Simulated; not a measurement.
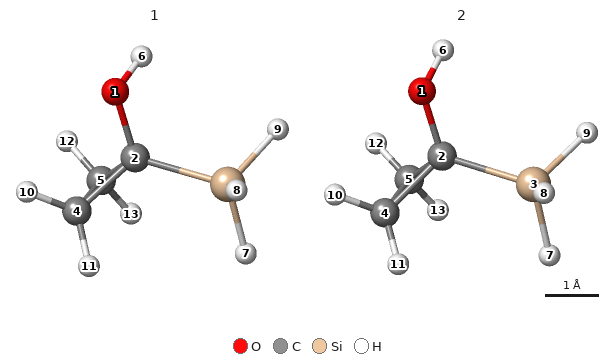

Two geometries of C3H8OSi (coarse preliminary run), drawn at one scale. One is the start of a relaxation, the other its converged end. A ball-and-stick model, seen from a free direction.

Computed with RKS PBE-D4/def2-SVP. (force threshold 0.03 eV/Å; at most 200 steps)

Question: Which one is relaxed?

Answer: Structure 1 is the relaxed one. The start comes from a force field. Over 6 geometry steps the energy falls by 39.6 kJ/mol. Largest force component: 2.4 eV/Å at the start, 0.028 eV/Å at the end. The largest move after the best rigid fit is that of H6, 0.16 Å. By element the largest moves are H 0.16 Å, C 0.06 Å, Si 0.04 Å, O 0.03 Å. Near-neighbour distances that change, for instance: Si3–H8 1.431 → 1.504 Å, C5–H13 1.040 → 1.102 Å, C4–H11 1.047 → 1.102 Å, C4–C5 1.461 → 1.509 Å. Bond angles that change, for instance: C2–O1–H6 114.1° → 106.7°, H12–C5–H13 110.5° → 115.0°, C4–C5–H12 120.6° → 117.1°. The run took 6.5 s on 4 threads of Intel Xeon Platinum 8488C, on a shared host.
